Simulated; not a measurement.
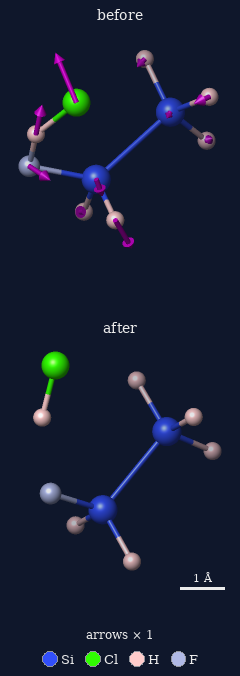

The structure of Si₂H₆ClF (started from a transition state, displaced along its imaginary mode) before (top) and after (bottom) a relaxation, at one scale. The purple arrows give the displacements, at their true length.

Style: ball-and-stick. Shown from a free direction.

These are results of RKS PBE0-D4/def2-TZVP, not measurements. Set-up: force threshold 0.005 eV/Å; at most 200 steps.

### Describe what moved and what it gained.

Over 24 accepted moves (26 points after the start) the energy falls by 1.179 eV. Largest force component: 3 eV/Å at the start, 0.0013 eV/Å at the end. The line search rejected the trial steps at points 7, 14 of the run, counted from 0. The largest move after the best rigid fit is that of the Cl atom, 1.26 Å. By element the largest moves are Cl 1.26 Å, H 1.10 Å, F 0.73 Å, Si 0.52 Å. Among the contacts that change: Cl–Si 2.735 → 4.183 Å, H–Si 2.113 → 3.207 Å, F–H 1.186 → 1.996 Å, Cl–H 1.448 → 1.286 Å. Among the angles between lasting bonds that change: Si–Si–F 128.0° → 110.6°, H–Si–F 93.6° → 106.6°, H–Si–Si 104.8° → 111.8°. Among other motions, groups turn about Si–Si by about 30°. The run took of the order of 5 core-minutes on a shared host.
